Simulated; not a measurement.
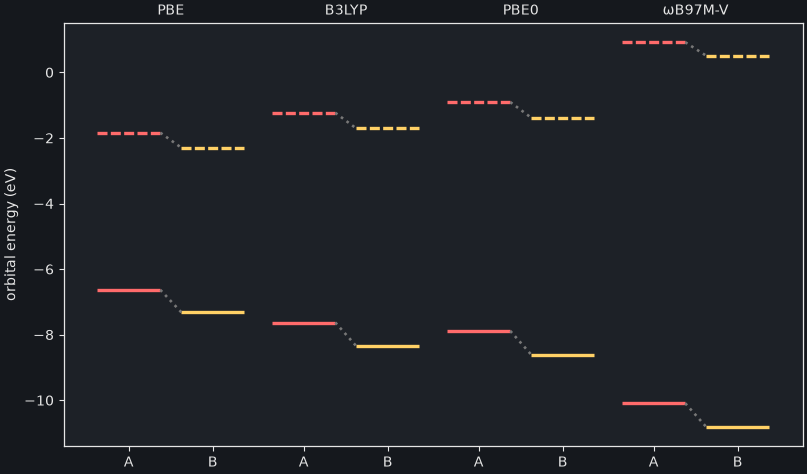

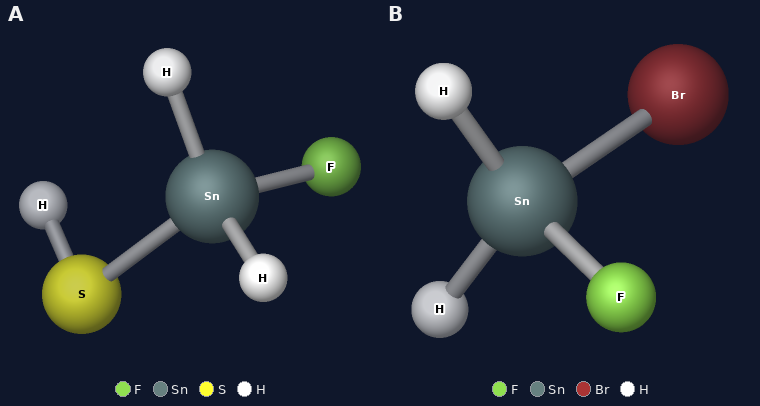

One change: A, SnH₃SF (SMILES [F][SnH2][SH]), becomes B, SnH₂BrF (SMILES [F][SnH2][Br]). SH on Sn is replaced by Br. HOMO (solid) and LUMO (dashed) computed in def2-TZVPP at PBE0-D4/def2-TZVP geometries, both minima by their frequencies, gas phase. Empty levels above zero depend strongly on the basis.

**What does the change do to HOMO and LUMO?**

PBE: the HOMO falls by 0.69 eV, the LUMO falls by 0.46 eV, and the separation goes from 4.79 to 5.02 eV. B3LYP: the HOMO falls by 0.72 eV, the LUMO falls by 0.48 eV, and the separation goes from 6.40 to 6.64 eV. PBE0: the HOMO falls by 0.73 eV, the LUMO falls by 0.48 eV, and the separation goes from 6.98 to 7.23 eV. ωB97M-V: the HOMO falls by 0.72 eV, the LUMO falls by 0.41 eV, and the separation goes from 11.01 to 11.32 eV.

**Do the functionals agree on the effect?**

They agree on the direction for both levels; the HOMO shift lies between −0.73 and −0.69 eV and the LUMO shift between −0.48 and −0.41 eV, while the separations themselves differ by up to 6.3 eV between functionals.

Caveats: core potentials past krypton; spin-orbit coupling is left out, and with Sn it can shift these values.
